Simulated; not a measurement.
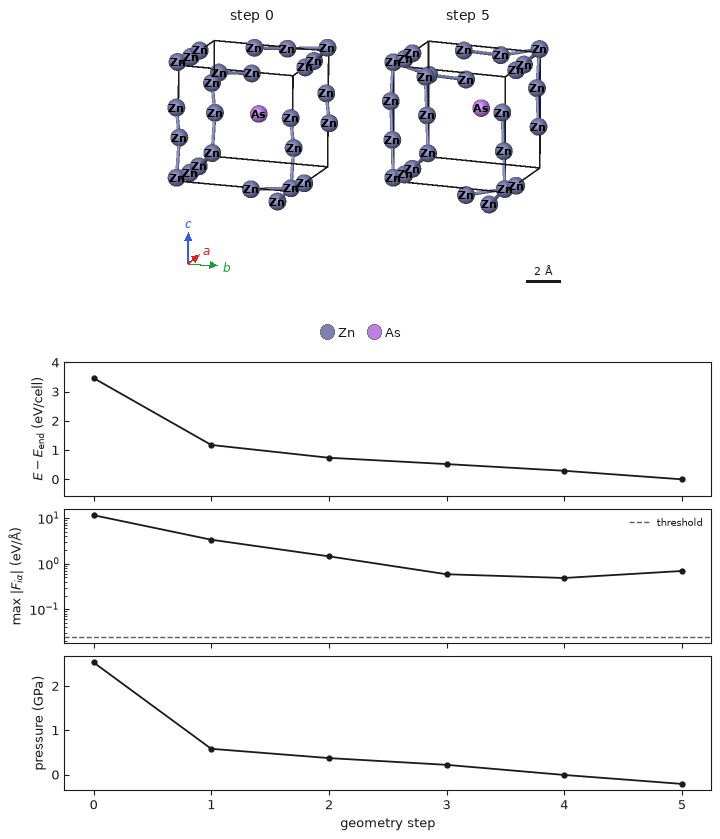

First and last geometry of a relaxation of solid Zn₇As (a generated structure, set up in P1) (coarse preliminary run), with the history of the run. The picture is a ball-and-stick view of the cell of the calculation, seen from a free direction.

Level of theory: DFT PBE, scalar-relativistic, plane waves, PAW.

Input file:
```yaml
crystal:
  lattice:
    - [7.0877711953, 0.0251435463, 0.0952198653]
    - [0.0251435463, 7.1838374659, -0.0835433649]
    - [0.0952198653, -0.0835433649, 7.0871810317]
  atoms:
    - { symbol: Zn, position: [0.3220837112, 0.0061212644, 0.0037763951] }
    - { symbol: Zn, position: [0.6589214487, -0.0219559043, -0.0152604518] }
    - { symbol: Zn, position: [0.0027268075, 0.3503919581, -0.0318515268] }
    - { symbol: Zn, position: [0.9786844116, 0.6461296884, -0.0075534406] }
    - { symbol: Zn, position: [0.0010102621, 1.0101036544, 0.3767901176] }
    - { symbol: Zn, position: [-0.0051972777, 0.983858725, 0.6337249265] }
    - { symbol: Zn, position: [0.0102097845, -0.0135497713, 0.0251889257] }
    - { symbol: As, position: [0.531560852, 0.5389003851, 0.5151850542] }
basis:
  ecutwfc: 420
kpoints:
  mp_grid: { grid: [4, 4, 4] }
hamiltonian:
  xc: pbe
scf:
  occupations: { method: gaussian, width: 0.2 }
  lower_state_search: "off"
output:
  forces: true
  stress: true
  eigenvalues: true
relax:
  adjacent_minimum: "off"
  f_tol: 0.025
  max_steps: 60
  cell: { stress_tol: 0.25 }
```

Run as
```bash
dft run input.yaml --threads 1 --pin off --max-ram 2560MiB --backend cpu --events-out ev --progress --plain --runs-dir out
```

Question: Did the run converge, and what did it change?

Answer: The run was cut off at its time limit before the relaxation converged, so the last structure is only a point on the way. Over 5 geometry steps the energy falls by 3.466 eV per cell of the calculation. The largest force component goes from 12 to 0.69 eV/Å. Pressure: 2.53 GPa at the start and −0.21 GPa at the end. The largest move relative to the cell is that of As8, 0.69 Å along [1 1 1]. Largest moves by element: As 0.69 Å, Zn 0.43 Å. Cell: a 7.088 → 7.060 Å (−0.4 %), b 7.184 → 7.022 Å (−2.3 %), c 7.088 → 7.068 Å (−0.3 %), α 91.3° → 92.2°, β 88.5° → 88.7°, γ 89.6° → 90.4°. Volume −3.0 %. Among the contacts that change: Zn5–Zn6 1.835 → 2.372 Å, Zn6–Zn7 2.780 → 2.374 Å, Zn3–Zn7 2.655 → 2.382 Å, Zn3–Zn4 2.133 → 2.386 Å. Bond angles that change, for instance: Zn1–Zn7–Zn2 169.2° → 160.2°, Zn2–Zn7–Zn4 82.5° → 74.4°, Zn6–Zn5–Zn7 170.2° → 178.2°. The space group stays P1 (No. 1). The run took 7.6 min on 1 thread of Intel(R) Xeon(R) Platinum 8488C (Sapphire Rapids) (shared host), peak memory 0.9 GiB.
